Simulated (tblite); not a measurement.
**Run report: C$_{5}$H$_{11}$AlFN, frequency calculation**

C$_{5}$H$_{11}$AlFN, SMILES C=CC[N](CC)[AlH][F], computed with GFN2-xTB harmonic vibrations, gas phase (tblite 0.8.0).

It belongs to a series of runs on one base structure; here: Ga replaced by Al.

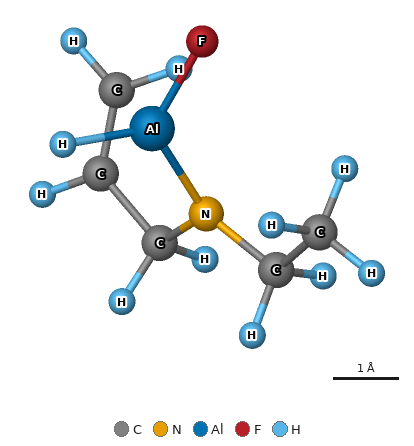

Figure 1. The structure (ball-and-stick view, seen at a tilt). Sticks mark near contacts. Bond lengths as drawn: Al–F 1.65 Å, Al–H 1.52 Å, Al–N 1.81 Å, C–C 1.33 to 1.52 Å, C–H 1.08 to 1.10 Å and C–N 1.45 Å.

The input
```
{"job": {"kind": "ir", "xc": "GFN2-xTB", "basis": "xTB"}, "charge": 0, "multiplicity": 1}
C      2.269758     0.767987     0.747114
C      2.133758     0.469698    -0.543017
C      1.000297    -0.343986    -1.073656
N     -0.165933    -0.172904    -0.231566
C     -1.240149    -1.101322    -0.515364
C     -2.392519    -0.818453     0.432137
Al    -0.158517     1.375953     0.705860
F     -0.543128     1.456436     2.311529
H      1.638242     0.293097     1.495739
H      3.101661     1.347060     1.112907
H      2.848271     0.832099    -1.270453
H      0.801727    -0.053803    -2.116900
H      1.302744    -1.405002    -1.095479
H     -1.580109    -1.004180    -1.558666
H     -0.889775    -2.136688    -0.380776
H     -2.708444     0.219730     0.307059
H     -3.236559    -1.475804     0.239298
H     -2.059168    -0.947433     1.460690
H     -0.131960     2.706765    -0.033918
```

The first line tells a small driver script what to run in tblite; the rest is the geometry in Å.

Machine: 1 CPU thread, shared host.

Launched with:
```bash
OMP_NUM_THREADS=1 python <driver script> task.json out
```

The program's output
```
mode    cm-1     km/mol
  1      55.0      1.15
  2      78.0      0.21
  3     111.2      1.60
  4     129.6      2.15
  5     160.4     12.57
  6     173.0      7.16
  7     201.7      6.31
  8     214.6     21.86
  9     255.6     13.71
 10     304.6      5.60
 11     427.4     11.80
 12     469.2    224.09
 13     521.4     28.76
 14     558.1     32.39
 15     622.5      5.55
 16     645.3     90.32
 17     800.2    201.44
 18     844.8      3.19
 19     863.7     63.14
 20     913.1      6.79
 21     959.4      1.69
 22     971.1      0.81
 23     986.9     18.63
 24    1037.2     21.75
 25    1098.2      6.05
 26    1129.3      6.36
 27    1157.2     23.96
 28    1162.4     42.14
 29    1205.6     70.22
 30    1240.8      1.13
 31    1263.8      4.75
 32    1306.8     14.91
 33    1343.5      4.58
 34    1357.5      0.64
 35    1395.7      7.36
 36    1467.5      3.79
 37    1470.5      7.16
 38    1477.9      1.90
 39    1509.5      4.78
 40    1650.0     32.41
 41    1889.3    263.64
 42    2800.9     56.53
 43    2822.5     77.74
 44    2853.1     48.37
 45    2865.6    127.69
 46    2949.8     39.65
 47    2968.7     53.52
 48    3014.7     20.28
 49    3033.9     40.68
 50    3055.3     25.69
 51    3105.1     18.54
```

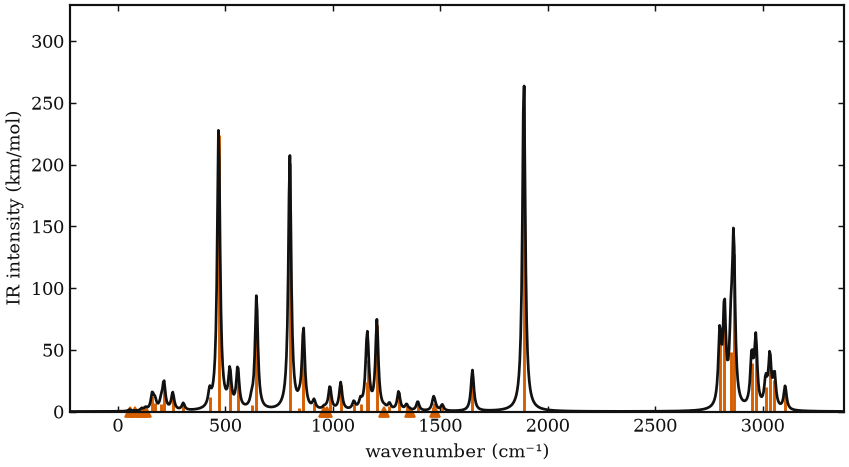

Figure 2. Harmonic infrared spectrum, unscaled: sticks (degenerate modes added up, dark ones marked on the axis) with a Lorentzian envelope of 16 cm⁻¹ full width, scaled to the tallest stick. 51 modes from 55 to 3105 cm⁻¹, none imaginary. The strongest line is at 1889 cm⁻¹ (264 km/mol).

Results in brief

```csv
quantity,value
outcome,converged
total energy,−683.7688 eV
zero-point energy,92.7780 kcal/mol
wall time,1.2 s
peak memory,0.18 GiB
```

Hardware: one thread of Arm Neoverse N1. The machine was shared with other jobs.
